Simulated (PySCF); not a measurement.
Run report: C6H4Cl3HfN, geometry relaxation

System: C6H4Cl3HfN (Hf(C5H4CN)Cl3), SMILES N#C[c-]12->[Hf+]345([Cl])([Cl])([Cl])<-[cH]([cH]->3[cH]->41)[cH]->52.
Method: PBE0-D3(BJ)/def2-SVP geometry optimisation, gas phase (PySCF 2.14.0).

It belongs to a series of runs on one base structure; here: ring: Cp to C5H4CN.

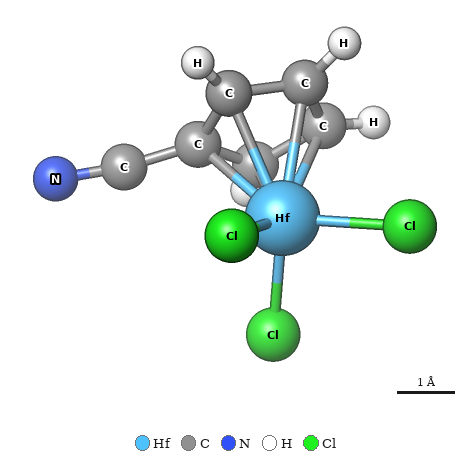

The input geometry (ball-and-stick view, seen at an oblique angle). Sticks mark near contacts. Bond lengths as drawn: Cl–Hf 2.15 to 2.37 Å, C–C 1.38 to 1.48 Å, C–H 1.06 to 1.08 Å, C–Hf 2.34 to 2.51 Å and C–N 1.23 Å.

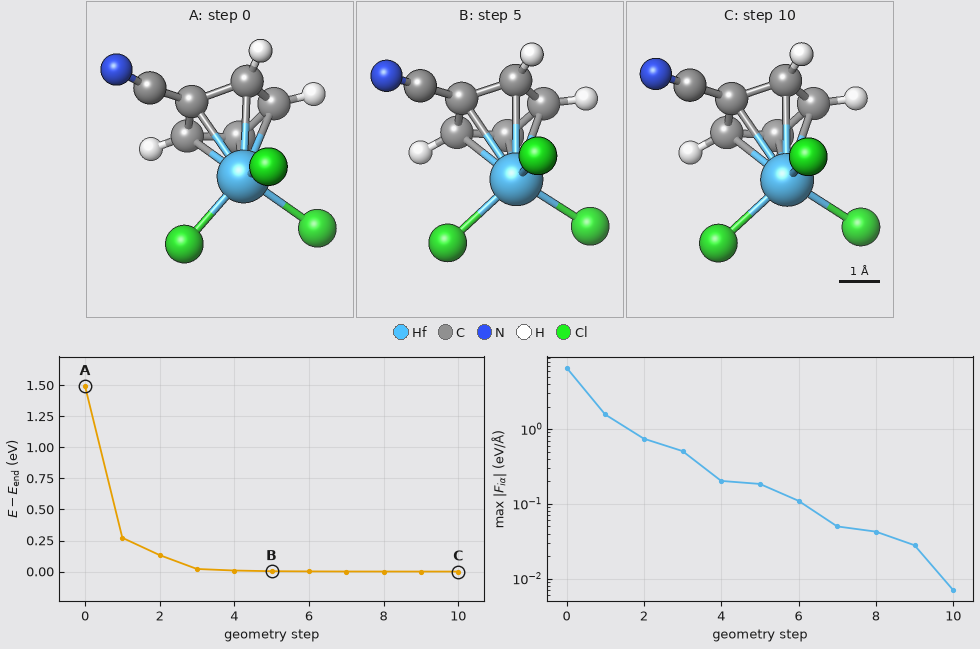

Frames of the relaxation (ball-and-stick view, seen at a tilt) above the curves, on which the letters mark them (steps are counted from 0).

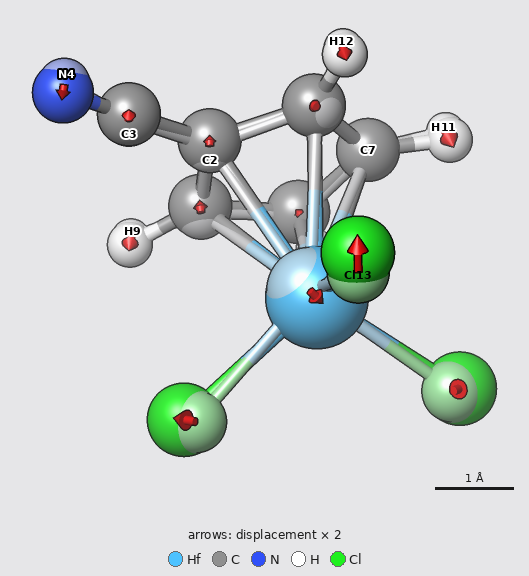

Start (faint) and end (solid) with the displacements as red arrows, magnified 2 times (ball-and-stick view, seen at a tilt). The two geometries are laid on each other by the best rigid fit. Over 10 geometry steps the energy falls by 1.493 eV. The largest force component goes from 6.6 to 0.007 eV/Å. The atom that moves furthest after the best rigid fit is Cl13 (0.27 Å). By element the largest moves are Cl 0.27 Å, H 0.16 Å, Hf 0.14 Å, N 0.11 Å, C 0.09 Å. Among the contacts that change: Hf1–Cl13 2.154 → 2.346 Å, Hf1–C2 2.344 → 2.514 Å, Hf1–C5 2.403 → 2.518 Å, Hf1–C8 2.421 → 2.522 Å. Among the angles that change: Hf1–C6–H10 131.4° → 117.5°, Hf1–C7–H11 130.0° → 117.7°, Hf1–C8–H12 128.4° → 118.5°. (Atoms are counted from 1 in the order of the input.)

The input and output of the run follow.

## Input
```
{"job": {"xc": "PBE0", "basis": "def2-SVP", "d3": "d3bj", "grid": 1, "maxiter": 30, "shake": 0.03, "kind": "geom"}, "charge": 0, "multiplicity": 1}
Hf    -0.067390     0.136180    -1.377080
C      0.490360    -0.793940     0.700990
C      1.219470    -1.964250     0.735030
N      2.007760    -2.906630     0.839840
C     -0.929900    -0.731820     0.690480
C     -1.295770     0.663370     0.742270
C     -0.067170     1.424220     0.761420
C      1.056410     0.575270     0.722310
H     -1.590200    -1.542940     0.892810
H     -2.295030     1.023560     0.914200
H     -0.078370     2.492510     0.930190
H      2.066910     0.834270     0.884130
Cl     1.766970     0.286250    -2.496380
Cl    -1.195010     1.954320    -2.404550
Cl    -1.121800    -1.526490    -2.491670
```

The first line tells a small driver script what to run in PySCF; the rest is the geometry in Å.

Launched with:
```bash
OMP_NUM_THREADS=1 python <driver script> task.json out
```

## Log
```
step   0  E = -1713.20537947  max force = 0.128975
step   1  E = -1713.25025501  max force = 0.030459
step   2  E = -1713.25537487  max force = 0.014445
step   3  E = -1713.25947804  max force = 0.009866
step   4  E = -1713.25993539  max force = 0.003934
step   5  E = -1713.26014020  max force = 0.003583
step   6  E = -1713.26019688  max force = 0.002132
step   7  E = -1713.26022633  max force = 0.000968
step   8  E = -1713.26023521  max force = 0.000824
step   9  E = -1713.26024071  max force = 0.000542
step  10  E = -1713.26024341  max force = 0.000136
optimisation converged
```

## Trajectory as extended XYZ (Å, eV, eV/Å), 11 frames, from step=0 to step=10
```
15
Properties=species:S:1:pos:R:3:forces:R:3 step=0 energy=-46618.69291
Hf   -0.0674    0.1362   -1.3771   -3.5110   1.6906  -0.6118
C     0.4904   -0.7939    0.7010   -0.1358   1.9189   0.6615
C     1.2195   -1.9643    0.7350    6.0491  -6.6322   0.7828
N     2.0078   -2.9066    0.8398   -4.7429   5.2682  -0.7242
C    -0.9299   -0.7318    0.6905    0.1364   2.3864   1.3486
C    -1.2958    0.6634    0.7423    2.0667  -1.4053   0.5349
C    -0.0672    1.4242    0.7614   -1.0649  -0.5081   0.7008
C     1.0564    0.5753    0.7223   -2.7410  -1.6627   0.6876
H    -1.5902   -1.5429    0.8928   -0.5449  -0.8446  -0.3952
H    -2.2950    1.0236    0.9142   -0.4260   0.3557  -0.3530
H    -0.0784    2.4925    0.9302    0.2513   0.3831  -0.3696
H     2.0669    0.8343    0.8841    1.2972   0.2445  -0.1919
Cl    1.7670    0.2863   -2.4964    4.1030   0.2793  -1.9513
Cl   -1.1950    1.9543   -2.4045    0.0341   0.0488   0.3385
Cl   -1.1218   -1.5265   -2.4917   -0.7713  -1.5225  -0.4578
15
Properties=species:S:1:pos:R:3:forces:R:3 step=1 energy=-46619.91404
Hf   -0.0882    0.1537   -1.4375   -0.3254   0.3605  -1.5663
C     0.4857   -0.7920    0.7451    0.0412   0.5022   0.1081
C     1.2772   -1.9683    0.7695   -0.2567   0.7789   0.0423
N     2.0037   -2.8595    0.8323    0.4865  -0.8980  -0.0174
C    -0.9326   -0.7111    0.7328   -0.2373  -0.0446   0.6504
C    -1.2841    0.6546    0.7649   -0.0086  -0.2523   0.3474
C    -0.0980    1.4302    0.7945   -0.4121  -0.0758   0.1773
C     0.9962    0.5533    0.7670    0.3273  -0.3973   0.4557
H    -1.6097   -1.5499    0.8917   -0.0183  -0.0356  -0.4417
H    -2.2976    1.0299    0.8966   -0.0397   0.0743  -0.3380
H    -0.0915    2.5131    0.9248    0.2053  -0.0292  -0.3026
H     2.0446    0.8111    0.9098    0.0301   0.0219  -0.3321
Cl    1.9800    0.2938   -2.5850   -0.1745  -0.0166   0.4497
Cl   -1.2339    1.9846   -2.3959    0.1604  -0.1390   0.2572
Cl   -1.1845   -1.6197   -2.5665    0.2218   0.1507   0.5099
15
Properties=species:S:1:pos:R:3:forces:R:3 step=2 energy=-46620.05336
Hf   -0.0850    0.1628   -1.4427    0.0088   0.2017  -0.7428
C     0.4865   -0.7754    0.7709    0.0472  -0.1378   0.0127
C     1.2835   -1.9572    0.7909   -0.0747   0.3602   0.0420
N     1.9828   -2.8780    0.8317    0.0740  -0.2884  -0.0259
C    -0.9381   -0.7111    0.7430   -0.0526  -0.1827   0.4173
C    -1.3012    0.6482    0.7531    0.0844  -0.0889   0.2233
C    -0.1146    1.4262    0.7821   -0.2025   0.1049   0.1211
C     0.9935    0.5604    0.7845    0.1089  -0.1222   0.2981
H    -1.6120   -1.5624    0.8466    0.0489   0.0155  -0.3042
H    -2.3209    1.0267    0.8262    0.0322   0.0370  -0.2433
H    -0.0972    2.5126    0.8623    0.1159   0.0061  -0.2093
H     2.0467    0.8258    0.8908   -0.0953   0.0200  -0.2308
Cl    2.0257    0.2979   -2.5053   -0.1670  -0.0375   0.3512
Cl   -1.2267    1.9792   -2.3731   -0.0131   0.1323   0.0119
Cl   -1.1557   -1.6319   -2.5171    0.0851  -0.0201   0.2787
15
Properties=species:S:1:pos:R:3:forces:R:3 step=3 energy=-46620.16501
Hf   -0.0553    0.1761   -1.4427    0.0238   0.3410   0.3673
C     0.4696   -0.7593    0.8266    0.0956  -0.5073  -0.0982
C     1.2672   -1.9474    0.8407   -0.1126   0.0879   0.0110
N     1.9034   -2.9173    0.8410   -0.0508   0.1043   0.0238
C    -0.9562   -0.7146    0.7536    0.1252   0.0636  -0.0150
C    -1.3229    0.6435    0.7128   -0.0913   0.1716  -0.0795
C    -0.1465    1.4414    0.7534    0.1478  -0.2892   0.0276
C     0.9631    0.5719    0.8317    0.0814   0.2680  -0.0317
H    -1.6185   -1.5791    0.7342    0.0183   0.0339  -0.0064
H    -2.3391    1.0312    0.6472   -0.0205  -0.0389  -0.0307
H    -0.0961    2.5287    0.7221   -0.0658   0.0052  -0.0046
H     2.0156    0.8501    0.8732   -0.0354   0.0084   0.0044
Cl    2.1451    0.2701   -2.2643   -0.0587  -0.0609   0.0551
Cl   -1.1871    2.0050   -2.3742    0.0431   0.0605  -0.1149
Cl   -1.0751   -1.6764   -2.4113   -0.1002  -0.2479  -0.1079
15
Properties=species:S:1:pos:R:3:forces:R:3 step=4 energy=-46620.17745
Hf   -0.0448    0.1784   -1.4366   -0.1367   0.1737   0.2023
C     0.4594   -0.7639    0.8328    0.0368  -0.1593  -0.0757
C     1.2469   -1.9533    0.8541   -0.0804  -0.0176   0.0124
N     1.8770   -2.9267    0.8604   -0.0199   0.0689   0.0245
C    -0.9654   -0.7017    0.7479    0.0442  -0.0459  -0.0386
C    -1.3301    0.6574    0.6958    0.1335   0.0012  -0.0376
C    -0.1426    1.4364    0.7501    0.1312   0.0330   0.0142
C     0.9651    0.5680    0.8406   -0.1188   0.0514  -0.0481
H    -1.6324   -1.5608    0.7161   -0.0045  -0.0127   0.0074
H    -2.3429    1.0503    0.6097    0.0059  -0.0305  -0.0073
H    -0.0868    2.5231    0.7119   -0.0419   0.0287   0.0033
H     2.0177    0.8422    0.8832   -0.0187   0.0162   0.0242
Cl    2.1639    0.2402   -2.2221    0.0016  -0.0397   0.0045
Cl   -1.1439    2.0206   -2.3916    0.0713  -0.0106  -0.0669
Cl   -1.0739   -1.6862   -2.4083   -0.0034  -0.0566  -0.0185
15
Properties=species:S:1:pos:R:3:forces:R:3 step=5 energy=-46620.18303
Hf   -0.0331    0.1801   -1.4308   -0.1843   0.0114   0.0168
C     0.4424   -0.7694    0.8357    0.0250   0.1192  -0.0327
C     1.2136   -1.9639    0.8725    0.0331  -0.0943   0.0152
N     1.8394   -2.9395    0.8964   -0.0141   0.0311   0.0186
C    -0.9786   -0.6911    0.7365    0.0220   0.0050  -0.0167
C    -1.3258    0.6730    0.6771    0.0204  -0.0447  -0.0050
C    -0.1331    1.4421    0.7465    0.0267   0.0407   0.0041
C     0.9612    0.5623    0.8474   -0.0473  -0.1036  -0.0179
H    -1.6542   -1.5432    0.6970   -0.0117  -0.0025   0.0055
H    -2.3347    1.0710    0.5761   -0.0076  -0.0006  -0.0013
H    -0.0728    2.5292    0.7067   -0.0107  -0.0043   0.0033
H     2.0150    0.8279    0.8995    0.0117   0.0025   0.0275
Cl    2.1816    0.2015   -2.1905    0.0544  -0.0152  -0.0218
Cl   -1.0811    2.0325   -2.4181    0.0288  -0.0060  -0.0339
Cl   -1.0724   -1.6886   -2.4078    0.0536   0.0612   0.0384
15
Properties=species:S:1:pos:R:3:forces:R:3 step=6 energy=-46620.18457
Hf   -0.0304    0.1827   -1.4315   -0.1096   0.0357  -0.0262
C     0.4362   -0.7712    0.8353    0.0111   0.0758  -0.0150
C     1.2011   -1.9697    0.8837    0.0107  -0.0221   0.0134
N     1.8246   -2.9457    0.9222    0.0129  -0.0243   0.0132
C    -0.9832   -0.6865    0.7296   -0.0151  -0.0312  -0.0074
C    -1.3250    0.6785    0.6686    0.0067  -0.0314   0.0070
C    -0.1295    1.4427    0.7447   -0.0072   0.0362   0.0001
C     0.9595    0.5572    0.8498    0.0136  -0.0489  -0.0046
H    -1.6626   -1.5357    0.6884   -0.0073   0.0000   0.0025
H    -2.3328    1.0788    0.5637    0.0005   0.0049  -0.0018
H    -0.0671    2.5298    0.7066    0.0066  -0.0040   0.0007
H     2.0142    0.8181    0.9099    0.0056   0.0012   0.0185
Cl    2.1886    0.1874   -2.1844    0.0306  -0.0068  -0.0109
Cl   -1.0566    2.0396   -2.4335    0.0096  -0.0138  -0.0089
Cl   -1.0696   -1.6821   -2.4092    0.0313   0.0288   0.0193
15
Properties=species:S:1:pos:R:3:forces:R:3 step=7 energy=-46620.18537
Hf   -0.0318    0.1890   -1.4346   -0.0176   0.0498  -0.0251
C     0.4343   -0.7727    0.8329    0.0089  -0.0144  -0.0067
C     1.1955   -1.9745    0.8929    0.0117   0.0103   0.0109
N     1.8163   -2.9517    0.9470   -0.0016  -0.0082   0.0040
C    -0.9848   -0.6873    0.7229   -0.0037  -0.0071   0.0030
C    -1.3239    0.6785    0.6640   -0.0044  -0.0071   0.0061
C    -0.1276    1.4421    0.7442   -0.0207  -0.0067   0.0029
C     0.9596    0.5536    0.8509    0.0225  -0.0043  -0.0019
H    -1.6659   -1.5351    0.6801    0.0009   0.0025   0.0010
H    -2.3312    1.0801    0.5582    0.0025   0.0064  -0.0036
H    -0.0643    2.5291    0.7093    0.0106  -0.0012  -0.0011
H     2.0147    0.8125    0.9184   -0.0026  -0.0019   0.0070
Cl    2.1908    0.1856   -2.1856   -0.0053  -0.0007   0.0043
Cl   -1.0484    2.0473   -2.4422   -0.0044  -0.0088   0.0002
Cl   -1.0662   -1.6729   -2.4144    0.0030  -0.0086  -0.0010
15
Properties=species:S:1:pos:R:3:forces:R:3 step=8 energy=-46620.18561
Hf   -0.0351    0.1950   -1.4373    0.0154   0.0373  -0.0044
C     0.4360   -0.7743    0.8302    0.0038  -0.0424  -0.0054
C     1.1974   -1.9762    0.8959   -0.0027   0.0261   0.0071
N     1.8169   -2.9537    0.9581    0.0012  -0.0080  -0.0006
C    -0.9832   -0.6898    0.7197   -0.0047  -0.0046   0.0032
C    -1.3234    0.6759    0.6635   -0.0023   0.0014   0.0034
C    -0.1275    1.4401    0.7452   -0.0091  -0.0132   0.0038
C     0.9603    0.5516    0.8508    0.0169   0.0181  -0.0044
H    -1.6640   -1.5378    0.6757    0.0020   0.0003   0.0009
H    -2.3307    1.0778    0.5585    0.0020   0.0021  -0.0029
H    -0.0641    2.5271    0.7128    0.0075   0.0001  -0.0011
H     2.0151    0.8109    0.9213   -0.0026  -0.0005   0.0015
Cl    2.1881    0.1916   -2.1884   -0.0142   0.0016   0.0064
Cl   -1.0534    2.0527   -2.4427   -0.0066  -0.0019  -0.0025
Cl   -1.0653   -1.6670   -2.4194   -0.0066  -0.0164  -0.0049
15
Properties=species:S:1:pos:R:3:forces:R:3 step=9 energy=-46620.18576
Hf   -0.0393    0.2006   -1.4390    0.0157   0.0177   0.0056
C     0.4390   -0.7760    0.8273   -0.0003  -0.0279  -0.0049
C     1.2018   -1.9768    0.8956   -0.0025   0.0110   0.0032
N     1.8210   -2.9542    0.9620   -0.0011   0.0021  -0.0036
C    -0.9806   -0.6933    0.7181    0.0016   0.0032   0.0034
C    -1.3228    0.6722    0.6652    0.0004   0.0034   0.0016
C    -0.1276    1.4377    0.7472    0.0003  -0.0100   0.0029
C     0.9616    0.5506    0.8497    0.0002   0.0096  -0.0044
H    -1.6604   -1.5420    0.6736    0.0020  -0.0006   0.0005
H    -2.3304    1.0737    0.5618    0.0004  -0.0013  -0.0015
H    -0.0645    2.5249    0.7172    0.0016   0.0005  -0.0012
H     2.0160    0.8111    0.9212   -0.0013   0.0002  -0.0018
Cl    2.1828    0.2006   -2.1923   -0.0092   0.0015   0.0040
Cl   -1.0632    2.0573   -2.4404   -0.0019  -0.0006  -0.0034
Cl   -1.0663   -1.6626   -2.4232   -0.0059  -0.0088  -0.0005
15
Properties=species:S:1:pos:R:3:forces:R:3 step=10 energy=-46620.18584
Hf   -0.0413    0.2026   -1.4390    0.0046   0.0070   0.0066
C     0.4405   -0.7768    0.8259   -0.0021  -0.0062  -0.0027
C     1.2045   -1.9766    0.8933   -0.0026   0.0012   0.0005
N     1.8242   -2.9537    0.9587    0.0012   0.0011  -0.0027
C    -0.9792   -0.6947    0.7187    0.0002   0.0001   0.0016
C    -1.3224    0.6707    0.6672    0.0016   0.0018   0.0012
C    -0.1277    1.4367    0.7484    0.0028  -0.0034   0.0011
C     0.9623    0.5503    0.8487   -0.0023   0.0019  -0.0025
H    -1.6583   -1.5439    0.6741    0.0005  -0.0006   0.0005
H    -2.3303    1.0717    0.5647   -0.0003  -0.0021   0.0001
H    -0.0647    2.5239    0.7191   -0.0008   0.0000  -0.0006
H     2.0165    0.8115    0.9193    0.0003   0.0006  -0.0016
Cl    2.1796    0.2050   -2.1938   -0.0013   0.0005   0.0005
Cl   -1.0684    2.0587   -2.4383    0.0006   0.0004  -0.0040
Cl   -1.0681   -1.6616   -2.4230   -0.0024  -0.0023   0.0020
```

## Summary

- outcome: converged
- total energy: −1713.260243 hartree
- dipole moment: 5.02 D
- point group: C1
- hardware: 1 CPU thread, shared host
- wall time: 6.9 min
- peak memory: 1.1 GiB

Hardware used: one thread of Arm Neoverse V1. The machine was shared with other jobs.
